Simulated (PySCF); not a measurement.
**C₃H₃ClGeO₂: density, localisation and related maps**

The calculation's input:

```
{"job": {"kind": "uv", "xc": "B3LYP", "basis": "def2-SVPD", "nstates": 8, "ntriplets": 3}, "charge": 0, "multiplicity": 1}
O     -1.815407     2.269341    -0.527507
C     -1.285641     1.266318    -0.299755
C     -0.604863     0.196320    -0.033378
C     -1.039099    -1.172939     0.055214
O     -0.259037    -2.070974     0.276099
Ge     1.378365     0.250682     0.237297
Cl     2.259380    -0.450607    -1.515902
H     -2.114937    -1.361521    -0.084823
H      1.785191     1.694422     0.453040
H      1.704930    -0.616388     1.417187
```

Launched as:

```sh
OMP_NUM_THREADS=1 python probes_run.py task.json out
```

Geometry: GFN2-xTB.

Theory: PySCF, B3LYP/def2-SVPD, SCF density, gas phase.

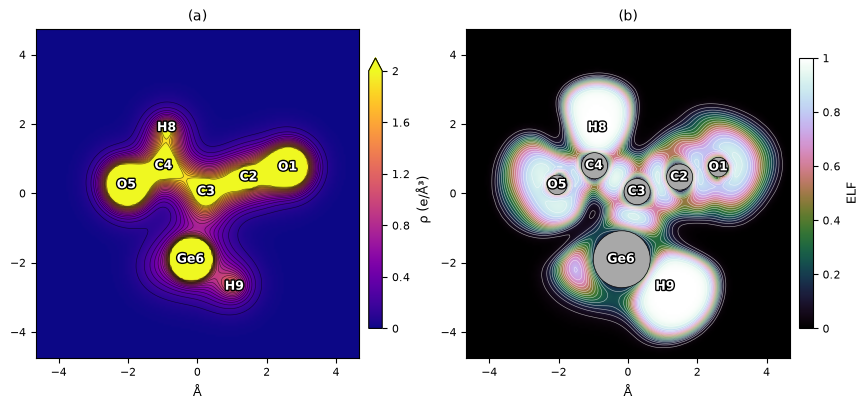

Figure 1. (a) electron density; (b) ELF on the plane of atoms C2, C3 and C4. Grey discs cover the atomic cores in the ELF map.

Q: Describe what can be read from this map.

A:
- The plane passes through O, C, Ge and H nuclei.
- C–O (1.16 Å): the density is about 3.7 e/Å³ at the midpoint; the ELF peaks at about 0.85 between the atoms (a short, multiple covalent bond).
- C–C (1.30 Å): ρ at the midpoint is about 2.3 e/Å³; the ELF peaks at about 0.90 between the atoms: a multiple bond.
- C–Ge (2.00 Å): ρ is about 0.76 e/Å³ halfway; the ELF peaks at about 0.90 in the valence shell of C, 0.7 Å from its nucleus, and is about 0.65 at the midpoint.
- C–H (1.10 Å): ρ is about 2 e/Å³ halfway; the ELF climbs to about 1 towards the hydrogen, as it does in any bond to H: an ordinary covalent bond to hydrogen.
- C–O (1.21 Å): ρ is about 3.3 e/Å³ halfway; the ELF peaks at about 0.85 between the atoms (a multiple bond).
- The ELF also peaks beside O5 and O1, away from the bonds: lone-pair regions.

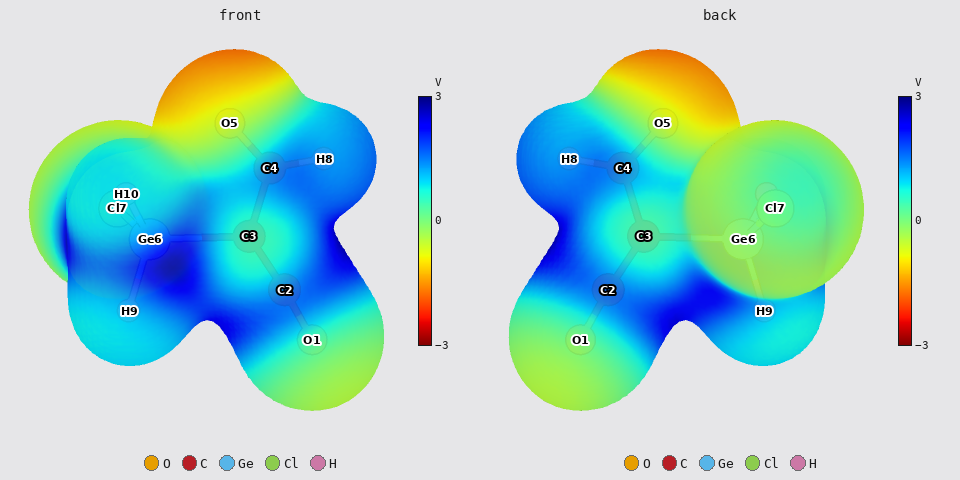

Figure 2. The electrostatic potential painted on the density surface at 0.004 e/bohr³, seen from the front and from behind; red is negative and blue positive.

Q: Where is the surface potential most negative and most positive?

A: The most negative region (about −1.7 V, or −39 kcal/mol for a unit charge) lies over O5, the most positive (about +2.6 V, or +60 kcal/mol for a unit charge) over C2 and Ge6. Cl7 shows a σ-hole: about +0.4 V, or +9 kcal/mol for a unit charge at the tip opposite its bond, against about −0.4 V, or −9 kcal/mol for a unit charge on its flanks. O5 is a likely acceptor of a hydrogen bond.

Q: How polar is the molecule by this calculation?

A: Its dipole moment is 2.24 D.

Timing: the TDDFT B3LYP/def2-SVPD run behind this (10 atoms in its input) needed 67 s of wall time on one thread of Arm Neoverse N1, with a peak memory of 0.79 GiB. The host was shared, so the time is rough.
